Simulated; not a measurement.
# Geometry relaxation, with input and output: CH₅NPSi

CH₅NPSi, multiplicity 2, computed with r2SCAN/def2-SVP, UKS.

Figures and captions count atoms from 1; the log counts them from 0 in places.

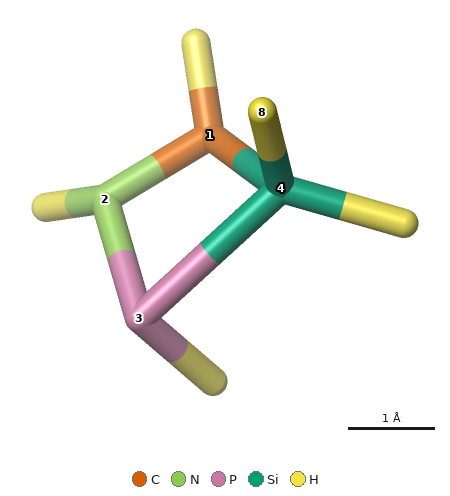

The starting structure (stick view, seen at a tilt; atoms are numbered from 1 in the order of the input).

Input file
```yaml
crystal:
  periodic: [false, false, false]
  atoms:
    - {symbol: C, position_ang: [-0.518900, 0.753700, -0.280300]}
    - {symbol: "N", position_ang: [0.388700, 0.867200, 0.865200]}
    - {symbol: P, position_ang: [0.973900, -0.716000, 1.275900]}
    - {symbol: Si, position_ang: [0.382300, -0.797300, -0.907400]}
    - {symbol: H, position_ang: [-0.525900, 1.647300, -0.910700]}
    - {symbol: H, position_ang: [0.126500, 1.500500, 1.609100]}
    - {symbol: H, position_ang: [-0.253100, -1.393600, 1.631500]}
    - {symbol: H, position_ang: [1.493100, -0.499900, -1.848100]}
    - {symbol: H, position_ang: [-0.429200, -1.925500, -1.435800]}
basis:
  gaussian:
    orbitals: def2-SVP
magnetization:
  spin_polarized: true
  initial_magnetization: 1
hamiltonian:
  xc: {name: r2SCAN}
relax: {}
```

Launched with:
```bash
dft run molecule.yaml --threads 1 --pin off --max-ram 3480MiB --events-out events.jsonl --progress --plain --runs-dir runs
```

Log
```
The last accepted step is kept in runs//last_step.txt (removed where the run ends without a failure and the disk answers)
Functional definition: r2SCAN
  name "r2SCAN"
  parameter k0 = 0.174
  parameter k1 = 0.065
  parameter a1 = 4.9479
  exchange = r2scan_x(k0 = k0, k1 = k1, a1 = a1)
  correlation = r2scan_c
1023 factors; their error is unknown
mean field evaluation 1: about -19756.4290 eV, gradient 3.3e1 eV
mean field evaluation 2: about -19729.9405 eV, gradient 7.1e1 eV
mean field evaluation 4: about -19762.1287 eV, gradient 3.8e0 eV
mean field evaluation 8: about -19762.2252 eV, gradient 8.3e-2 eV
mean field evaluation 16: about -19762.1620 eV, gradient 2.6e-4 eV
mean field -19762.16197256 eV, -726.2460572173 hartree, gradient 3.5e-5 eV, S^2 0.755525; 0 other end points of the search recorded, 0 dependent functions left out
the calculation of the forces begins
reference -19762.16198323 eV, -726.2460576092 hartree; 24, 23 occupied and 65, 66 virtual orbitals, 1023 factors
relax step   1: F+E_penalty+E_count = -19762.16197256 eV  Δ(F+E_penalty+E_count) = +0.000e0 eV  max|allowed force component| = 2.344e0 eV/Å  Δτ_max = 0.0000 Å  (35 SCF iters, accepted)
these checks for a lower state are left out or cut short: starts, cluster_reference, orbital_swaps, neighbouring_geometries, increment
1023 factors; their error is unknown
mean field -19762.41769976 eV, -726.2554550182 hartree, gradient 3.3e-5 eV, S^2 0.756062; 0 other end points of the search recorded, 0 dependent functions left out
[... from here on the field's lines of each further geometry are left out, up to the last ...]
relax step   2: F+E_penalty+E_count = -19762.41769976 eV  Δ(F+E_penalty+E_count) = -2.557e-1 eV  max|allowed force component| = 1.263e0 eV/Å  Δτ_max = 0.1512 Å  (36 SCF iters, accepted)
relax step   3: F+E_penalty+E_count = -19762.51863658 eV  Δ(F+E_penalty+E_count) = -1.009e-1 eV  max|allowed force component| = 1.018e0 eV/Å  Δτ_max = 0.1122 Å  (37 SCF iters, accepted)
relax step   4: F+E_penalty+E_count = -19762.53315289 eV  Δ(F+E_penalty+E_count) = -1.452e-2 eV  max|allowed force component| = 3.303e-1 eV/Å  Δτ_max = 0.1996 Å  (42 SCF iters, accepted)
relax step   5: F+E_penalty+E_count = -19762.57563083 eV  Δ(F+E_penalty+E_count) = -4.248e-2 eV  max|allowed force component| = 3.602e-1 eV/Å  Δτ_max = 0.1219 Å  (36 SCF iters, accepted)
relax step   6: F+E_penalty+E_count = -19762.58449824 eV  Δ(F+E_penalty+E_count) = -8.867e-3 eV  max|allowed force component| = 1.012e-1 eV/Å  Δτ_max = 0.0351 Å  (37 SCF iters, accepted)
relax step   7: F+E_penalty+E_count = -19762.58826175 eV  Δ(F+E_penalty+E_count) = -3.764e-3 eV  max|allowed force component| = 6.955e-2 eV/Å  Δτ_max = 0.0673 Å  (38 SCF iters, accepted)
relax step   8: F+E_penalty+E_count = -19762.53810463 eV  Δ(F+E_penalty+E_count) = +5.016e-2 eV  max|allowed force component| = 5.621e-1 eV/Å  Δτ_max = 0.1862 Å  (36 SCF iters, rejected (line search))
relax step   9: F+E_penalty+E_count = -19762.59338463 eV  Δ(F+E_penalty+E_count) = -5.123e-3 eV  max|allowed force component| = 1.109e-1 eV/Å  Δτ_max = 0.0931 Å  (36 SCF iters, accepted)
relax step  10: F+E_penalty+E_count = -19762.59431026 eV  Δ(F+E_penalty+E_count) = -9.256e-4 eV  max|allowed force component| = 7.328e-1 eV/Å  Δτ_max = 0.0975 Å  (36 SCF iters, accepted)
relax step  11: F+E_penalty+E_count = -19762.57975318 eV  Δ(F+E_penalty+E_count) = +1.456e-2 eV  max|allowed force component| = 4.759e-1 eV/Å  Δτ_max = 0.0905 Å  (35 SCF iters, rejected (line search))
relax step  12: F+E_penalty+E_count = -19762.60407879 eV  Δ(F+E_penalty+E_count) = -9.769e-3 eV  max|allowed force component| = 8.536e-2 eV/Å  Δτ_max = 0.0422 Å  (36 SCF iters, accepted)
relax step  13: F+E_penalty+E_count = -19762.60241442 eV  Δ(F+E_penalty+E_count) = +1.664e-3 eV  max|allowed force component| = 1.006e-1 eV/Å  Δτ_max = 0.0536 Å  (35 SCF iters, rejected (line search))
relax step  14: F+E_penalty+E_count = -19762.60479338 eV  Δ(F+E_penalty+E_count) = -7.146e-4 eV  max|allowed force component| = 1.564e-2 eV/Å  Δτ_max = 0.0201 Å  (36 SCF iters, accepted)
relax step  15: F+E_penalty+E_count = -19762.60483465 eV  Δ(F+E_penalty+E_count) = -4.127e-5 eV  max|allowed force component| = 1.097e-2 eV/Å  Δτ_max = 0.0045 Å  (29 SCF iters, accepted)
the calculation of the forces begins
reference -19762.60484595 eV, -726.2623325138 hartree; 24, 23 occupied and 65, 66 virtual orbitals, 1023 factors
relax step  16: F+E_penalty+E_count = -19762.60483509 eV  Δ(F+E_penalty+E_count) = -4.440e-7 eV  max|allowed force component| = 8.410e-3 eV/Å  Δτ_max = 0.0055 Å  (30 SCF iters, accepted)
1023 factors; their error is unknown
mean field evaluation 128: about -19762.0573 eV, gradient 9.3e0 eV
```

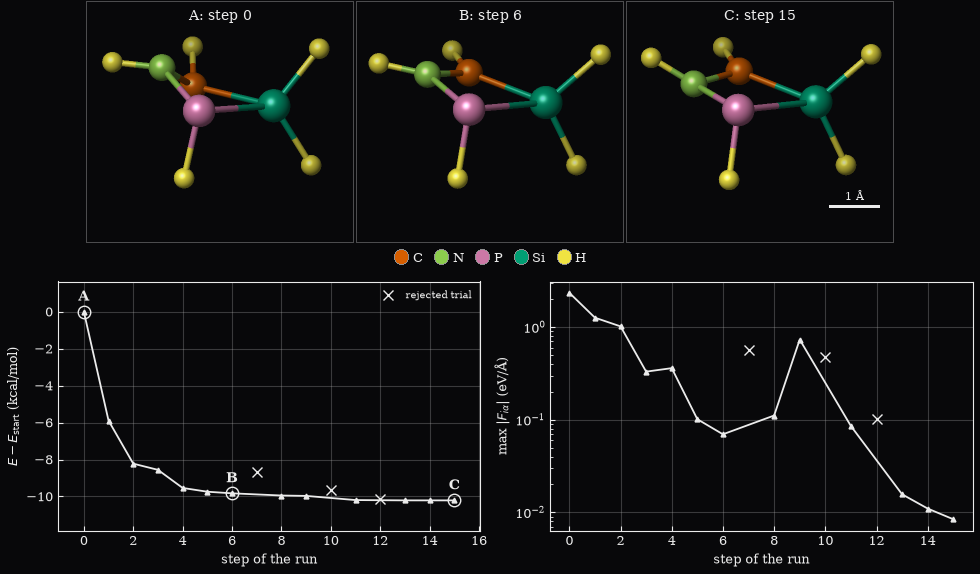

Frames of the relaxation (ball-and-stick view, seen at a tilt) above the curves, on which the letters mark them (the first geometry is step 0 here and step 1 in the log).

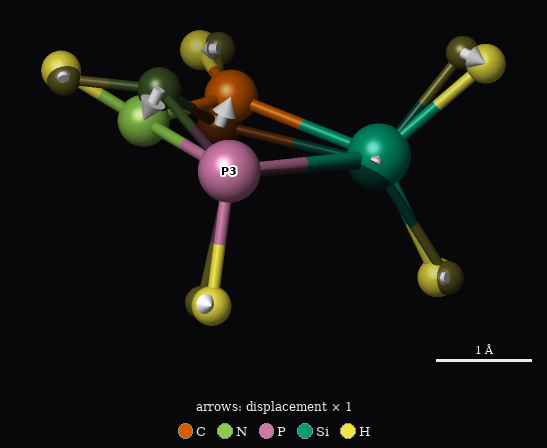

Start (faint) and end (solid) with the displacements as white arrows, at true length (ball-and-stick view, seen at a tilt). The two geometries are laid on each other by the best rigid fit. After 15 geometry steps the energy has fallen by 10.2 kcal/mol. The largest force component goes from 2.3 to 0.0084 eV/Å. The line search rejected the trial steps at points 7, 10, 12 (counted from 0) and went back. The atom that moves furthest after the best rigid fit is N2 (0.40 Å). By element the largest moves are N 0.40 Å, C 0.34 Å, H 0.29 Å, Si 0.09 Å, P 0.03 Å. Among the contacts that change: C1–N2 1.466 → 1.400 Å, C1–Si4 1.900 → 1.847 Å, P3–Si4 2.263 → 2.315 Å, N2–P3 1.737 → 1.782 Å. Among the angles that change: Si4–C1–H5 118.7° → 139.3°, N2–C1–Si4 91.6° → 100.8°, N2–C1–H5 113.0° → 119.9°. (Atoms are counted from 1 in the order of the input.)

```
mean field -19762.60483509 eV, -726.2623321150 hartree, gradient 1.6e-5 eV, S^2 0.756159; 1 other end points of the search recorded, 0 dependent functions left out
the calculation of the forces begins
reference -19762.60484595 eV, -726.2623325138 hartree; 24, 23 occupied and 65, 66 virtual orbitals, 1023 factors
Total energy: -19762.60484595 eV, -726.2623325138 hartree
Atom 0 at    -0.226801     0.870233    -0.393905 Å, force    -0.000148     0.003568     0.001027 eV/Å
Atom 1 at     0.016615     0.779229     0.981613 Å, force     0.002713     0.002131     0.001145 eV/Å
Atom 2 at     0.980469    -0.689198     1.279482 Å, force    -0.007116    -0.008410    -0.004490 eV/Å
Atom 3 at     0.435082    -0.755303    -0.969527 Å, force     0.008318     0.002458     0.001992 eV/Å
Atom 4 at    -0.666622     1.780929    -0.811355 Å, force    -0.001421    -0.002801    -0.000399 eV/Å
Atom 5 at     0.115934     1.614038     1.557932 Å, force    -0.000689     0.001131    -0.002611 eV/Å
Atom 6 at    -0.088586    -1.560904     1.688920 Å, force     0.000299     0.000847     0.006028 eV/Å
Atom 7 at     1.577739    -0.762322    -1.938756 Å, force    -0.001923     0.002205    -0.003422 eV/Å
Atom 8 at    -0.506430    -1.840302    -1.395004 Å, force    -0.000033    -0.001128     0.000731 eV/Å
Dipole moment:    -0.079615     0.164657     0.025876 e Å
```

Trajectory as extended XYZ (Å, eV, eV/Å), 16 frames, from step=1 to step=16
```
9
Properties=species:S:1:pos:R:3:forces:R:3 step=1 energy=-19762.16197
C    -0.5189    0.7537   -0.2803    2.3441  -0.1885   0.3241
N     0.3887    0.8672    0.8652   -1.8159   0.1501  -1.0195
P     0.9739   -0.7160    1.2759    0.6974  -0.8744   0.4526
Si    0.3823   -0.7973   -0.9074   -0.6777  -0.0387  -0.0871
H    -0.5259    1.6473   -0.9107   -0.7303   0.5221   0.0827
H     0.1265    1.5005    1.6091    0.0916   0.5430   0.3164
H    -0.2531   -1.3936    1.6315   -0.0717   0.0246   0.0627
H     1.4931   -0.4999   -1.8481    0.1480   0.0147  -0.1054
H    -0.4292   -1.9255   -1.4358    0.0145  -0.1530  -0.0265
9
Properties=species:S:1:pos:R:3:forces:R:3 step=2 energy=-19762.41770
C    -0.4167    0.7959   -0.3484    1.2628   0.3544   0.6653
N     0.3320    0.8538    0.8946   -1.0609   0.1525  -1.0707
P     0.9989   -0.7277    1.2679    0.0664  -0.2571   0.1572
Si    0.3787   -0.8209   -0.9379   -0.2380   0.5148   0.0075
H    -0.5794    1.7802   -0.8622   -0.1978  -0.6738   0.3404
H     0.0654    1.5103    1.6292    0.0926   0.1024  -0.0438
H    -0.2173   -1.4062    1.6692    0.0375  -0.0813  -0.0084
H     1.5108   -0.5784   -1.8814    0.0806  -0.1464  -0.0703
H    -0.4351   -1.9706   -1.4317   -0.0431   0.0345   0.0228
9
Properties=species:S:1:pos:R:3:forces:R:3 step=3 energy=-19762.51864
C    -0.3474    0.8130   -0.3588    0.3534   0.7207   0.0898
N     0.3092    0.8595    0.9015   -0.5216   0.0242  -0.4038
P     0.9957   -0.7281    1.2747    0.0271  -0.0428   0.0357
Si    0.4012   -0.8046   -0.9575   -0.0532   0.3960   0.0456
H    -0.6774    1.7970   -0.8104    0.1939  -1.0177   0.3709
H     0.0579    1.5469    1.6172    0.0761  -0.0918  -0.1423
H    -0.2086   -1.4400    1.6620    0.0321   0.0309  -0.0492
H     1.5653   -0.6745   -1.9005   -0.0710  -0.0785   0.0351
H    -0.4585   -1.9328   -1.4287   -0.0368   0.0590   0.0181
9
Properties=species:S:1:pos:R:3:forces:R:3 step=4 energy=-19762.53315
C    -0.2226    0.8690   -0.3978    0.0998  -0.1667   0.2382
N     0.2758    0.8747    0.9104   -0.1285   0.0222   0.1143
P     1.0512   -0.6816    1.2634   -0.1853  -0.1494  -0.0933
Si    0.4152   -0.7711   -0.9602    0.2865  -0.0334  -0.0696
H    -0.6770    1.7745   -0.7932   -0.1517   0.1483  -0.1579
H    -0.1001    1.4927    1.6306    0.0991   0.0207  -0.0551
H    -0.1253   -1.4882    1.5288    0.0023   0.0986   0.2154
H     1.6032   -0.7748   -1.8913   -0.3303  -0.1302  -0.0927
H    -0.5830   -1.8589   -1.2913    0.3082   0.1899  -0.0994
9
Properties=species:S:1:pos:R:3:forces:R:3 step=5 energy=-19762.57563
C    -0.2220    0.8499   -0.3828    0.0091   0.0416  -0.0397
N     0.2665    0.8638    0.9239   -0.0465   0.0515   0.3111
P     1.0245   -0.6982    1.2947   -0.1183  -0.0221   0.0203
Si    0.4536   -0.7721   -0.9525   -0.1035  -0.0868  -0.3602
H    -0.6872    1.7521   -0.7897   -0.0337  -0.0097  -0.0612
H    -0.0696    1.5214    1.6314    0.1148  -0.1021  -0.1286
H    -0.1679   -1.4574    1.6388    0.1226   0.0547  -0.0514
H     1.5538   -0.7771   -1.9869   -0.0595  -0.0040   0.2051
H    -0.5142   -1.8459   -1.3777    0.1149   0.0769   0.1046
9
Properties=species:S:1:pos:R:3:forces:R:3 step=6 energy=-19762.58450
C    -0.2369    0.8524   -0.3826    0.0393   0.0786   0.0668
N     0.2659    0.8613    0.9242   -0.1012  -0.0111   0.0037
P     1.0177   -0.7043    1.2827   -0.0397  -0.0108  -0.0054
Si    0.4388   -0.7684   -0.9644    0.0020  -0.0338  -0.0690
H    -0.7024    1.7575   -0.7903    0.0136  -0.0772   0.0009
H    -0.0375    1.5314    1.6308    0.0564  -0.0313  -0.0663
H    -0.1704   -1.4618    1.6273    0.0482   0.0300  -0.0180
H     1.5698   -0.7734   -1.9558   -0.0574   0.0049   0.0710
H    -0.5078   -1.8583   -1.3726    0.0387   0.0506   0.0164
9
Properties=species:S:1:pos:R:3:forces:R:3 step=7 energy=-19762.58826
C    -0.2433    0.8509   -0.3836    0.0169  -0.0405  -0.0236
N     0.2281    0.8425    0.9306    0.0051  -0.0682   0.0346
P     1.0134   -0.7059    1.2842   -0.0696   0.0223  -0.0359
Si    0.4310   -0.7697   -0.9617   -0.0039   0.0208  -0.0470
H    -0.7206    1.7460   -0.7916   -0.0036   0.0151  -0.0058
H     0.0155    1.5671    1.6096    0.0094   0.0438   0.0489
H    -0.1550   -1.4824    1.6420    0.0131   0.0167   0.0139
H     1.5823   -0.7707   -1.9200    0.0143  -0.0017  -0.0254
H    -0.5139   -1.8414   -1.4102    0.0184  -0.0084   0.0403
9
Properties=species:S:1:pos:R:3:forces:R:3 step=8 energy=-19762.53810 accepted=F
C    -0.2391    0.8652   -0.3904    0.0424   0.2228   0.2702
N     0.1980    0.8255    0.9456   -0.3040   0.2110  -0.2711
P     0.9522   -0.7351    1.2460    0.5621   0.0521   0.5089
Si    0.4424   -0.7435   -0.9919   -0.1679  -0.2324   0.1236
H    -0.6820    1.7835   -0.7907    0.0115  -0.0495  -0.0148
H     0.0531    1.5748    1.6278    0.0362  -0.2211  -0.2496
H    -0.2129   -1.4850    1.6339   -0.0856  -0.0961  -0.1453
H     1.5457   -0.7168   -2.0033    0.0221  -0.0091   0.0184
H    -0.4201   -1.9323   -1.2775   -0.1170   0.1224  -0.2404
9
Properties=species:S:1:pos:R:3:forces:R:3 step=9 energy=-19762.59339
C    -0.2460    0.8561   -0.3889    0.0272   0.0508  -0.0041
N     0.1436    0.8098    0.9520   -0.0709   0.1109   0.0516
P     1.0006   -0.7005    1.2793   -0.0113  -0.0260   0.0083
Si    0.4296   -0.7619   -0.9682    0.0152  -0.0128   0.0086
H    -0.6672    1.7752   -0.8079   -0.0182  -0.0312   0.0150
H     0.0406    1.5882    1.6004    0.0394  -0.0564  -0.0617
H    -0.1306   -1.5151    1.6551    0.0139  -0.0280   0.0117
H     1.5669   -0.7549   -1.9429    0.0125  -0.0104  -0.0200
H    -0.5000   -1.8604   -1.3794   -0.0077   0.0030  -0.0095
9
Properties=species:S:1:pos:R:3:forces:R:3 step=10 energy=-19762.59431
C    -0.2406    0.8643   -0.3942    0.0674   0.0270   0.1349
N     0.0542    0.7782    0.9751   -0.1794   0.7328   0.1592
P     0.9816   -0.6962    1.2781    0.0473  -0.1237   0.0390
Si    0.4315   -0.7539   -0.9725    0.0296  -0.0723   0.0293
H    -0.6419    1.7910   -0.8177   -0.0145  -0.0444   0.0527
H     0.0888    1.6166    1.5780    0.0201  -0.5365  -0.3544
H    -0.1081   -1.5535    1.6790    0.0505   0.0102  -0.0237
H     1.5605   -0.7444   -1.9574    0.0101  -0.0074  -0.0005
H    -0.4886   -1.8659   -1.3691   -0.0311   0.0143  -0.0365
9
Properties=species:S:1:pos:R:3:forces:R:3 step=11 energy=-19762.57975 accepted=F
C    -0.1978    0.8859   -0.3873   -0.0430  -0.1883  -0.2089
N    -0.0237    0.7849    0.9982    0.0149  -0.3792  -0.2086
P     0.9626   -0.6843    1.2752    0.4759   0.3665  -0.0783
Si    0.4331   -0.7672   -0.9838   -0.0945   0.3901   0.2635
H    -0.6164    1.8053   -0.8097    0.0072  -0.0174  -0.0286
H     0.0668    1.6278    1.5641    0.0847  -0.0515   0.0668
H    -0.0366   -1.5811    1.7272   -0.4115  -0.1826   0.0823
H     1.5595   -0.7828   -1.9734    0.0074   0.0204   0.0694
H    -0.5102   -1.8521   -1.4110   -0.0411   0.0420   0.0425
9
Properties=species:S:1:pos:R:3:forces:R:3 step=12 energy=-19762.60408
C    -0.2233    0.8722   -0.3942    0.0198  -0.0671  -0.0224
N     0.0196    0.7759    0.9815   -0.0464   0.0854  -0.0554
P     0.9826   -0.6910    1.2761    0.0268   0.0012   0.0147
Si    0.4345   -0.7573   -0.9740   -0.0232   0.0713   0.0546
H    -0.6572    1.7863   -0.8117    0.0027  -0.0175   0.0151
H     0.0983    1.6121    1.5598    0.0303  -0.0451   0.0141
H    -0.0831   -1.5585    1.7000   -0.0103  -0.0203  -0.0107
H     1.5771   -0.7624   -1.9434   -0.0082  -0.0102  -0.0022
H    -0.5111   -1.8409   -1.3946    0.0087   0.0024  -0.0077
9
Properties=species:S:1:pos:R:3:forces:R:3 step=13 energy=-19762.60241 accepted=F
C    -0.2354    0.8678   -0.3897    0.0011   0.0404   0.0101
N     0.0180    0.7879    0.9850   -0.0134  -0.0904  -0.0106
P     0.9682   -0.6893    1.2878    0.1007   0.0141  -0.0685
Si    0.4384   -0.7520   -0.9663    0.0120  -0.0507   0.0280
H    -0.6869    1.7732   -0.8060    0.0052   0.0076  -0.0167
H     0.1475    1.6284    1.5464   -0.0226   0.0056   0.0203
H    -0.0978   -1.5753    1.6663   -0.0751   0.0403   0.0435
H     1.5840   -0.7629   -1.9331   -0.0084   0.0252  -0.0006
H    -0.4987   -1.8413   -1.3910    0.0006   0.0078  -0.0056
9
Properties=species:S:1:pos:R:3:forces:R:3 step=14 energy=-19762.60479
C    -0.2261    0.8695   -0.3929    0.0029  -0.0070   0.0041
N     0.0179    0.7794    0.9828   -0.0027   0.0119  -0.0156
P     0.9798   -0.6897    1.2817   -0.0033  -0.0069  -0.0065
Si    0.4370   -0.7559   -0.9684   -0.0052   0.0102  -0.0084
H    -0.6692    1.7787   -0.8100    0.0004  -0.0010  -0.0013
H     0.1178    1.6157    1.5568    0.0029  -0.0040   0.0061
H    -0.0918   -1.5592    1.6886    0.0015  -0.0043   0.0060
H     1.5762   -0.7622   -1.9419    0.0068   0.0052   0.0062
H    -0.5041   -1.8400   -1.3972   -0.0032  -0.0040   0.0095
9
Properties=species:S:1:pos:R:3:forces:R:3 step=15 energy=-19762.60483
C    -0.2270    0.8700   -0.3939    0.0008   0.0011   0.0035
N     0.0186    0.7799    0.9813   -0.0012  -0.0110  -0.0015
P     0.9780   -0.6916    1.2800    0.0075   0.0074  -0.0017
Si    0.4362   -0.7547   -0.9700   -0.0044  -0.0067   0.0068
H    -0.6709    1.7790   -0.8106    0.0015   0.0012  -0.0021
H     0.1210    1.6152    1.5562   -0.0014   0.0039   0.0041
H    -0.0928   -1.5609    1.6899   -0.0029   0.0037  -0.0031
H     1.5787   -0.7591   -1.9397   -0.0028  -0.0016  -0.0001
H    -0.5044   -1.8412   -1.3938    0.0029   0.0019  -0.0058
9
Properties=species:S:1:pos:R:3:forces:R:3 step=16 energy=-19762.60483
C    -0.2268    0.8702   -0.3939   -0.0001   0.0036   0.0010
N     0.0166    0.7792    0.9816    0.0027   0.0021   0.0011
P     0.9805   -0.6892    1.2795   -0.0071  -0.0084  -0.0045
Si    0.4351   -0.7553   -0.9695    0.0083   0.0025   0.0020
H    -0.6666    1.7809   -0.8114   -0.0014  -0.0028  -0.0004
H     0.1159    1.6140    1.5579   -0.0007   0.0011  -0.0026
H    -0.0886   -1.5609    1.6889    0.0003   0.0008   0.0060
H     1.5777   -0.7623   -1.9388   -0.0019   0.0022  -0.0034
H    -0.5064   -1.8403   -1.3950    0.0000  -0.0011   0.0007
```

Summary

- outcome: converged
- total energy: −726.262333 hartree
- basis functions: 89
- largest force: 0.012 eV/Å
- ⟨S²⟩: 0.756
- SCF solution under orbital rotations: stable
- dipole moment: 0.89 D
- hardware: 1 thread of Arm Neoverse V1, 24 GiB of memory available, shared host
- wall time: 2.8 min
- peak memory: 0.21 GiB
